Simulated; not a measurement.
```sh
dft run in.yaml --threads 2 --pin off --events-out ev --progress --plain --max-ram 4352MiB
```

```yaml
crystal:
  periodic: [false, false, false]
  atoms:
    - {symbol: Si, position_ang: [-0.986188, 0.900094, -0.633343]}
    - {symbol: C, position_ang: [0.193675, -0.391224, -0.065713]}
    - {symbol: S, position_ang: [1.333634, -0.162633, 1.165909]}
    - {symbol: H, position_ang: [-1.827016, -0.064070, -1.463660]}
    - {symbol: H, position_ang: [0.312538, -1.374610, -0.518104]}
    - {symbol: H, position_ang: [0.973359, 1.092433, 1.514911]}
basis:
  gaussian: {orbitals: def2-TZVPP}
magnetization: {spin_polarized: true, initial_magnetization: 1}
hamiltonian: {xc: r2scan, dispersion: d4}
```

What structure does this define?

It has 6 atoms: 1 carbon, 3 hydrogen, 1 sulfur and 1 silicon (CH₃SSi). As SMILES it reads `[H]/[Si]=C/S`. It has no ring. Among its groups: thiol, Si–H bond. It is an open-shell species. Coordination: 1 Si bent; 1 C trigonal planar; 1 S bent.

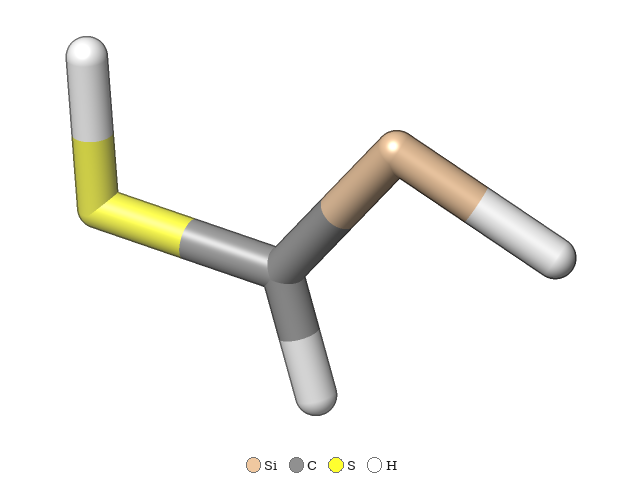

Run time: the r2SCAN-D4/def2-TZVPP run behind this (6 atoms in its input) took 5.5 s of wall time on 2 threads of Intel Xeon Platinum 8488C. The host was shared, so the time is rough. The program was a development build.
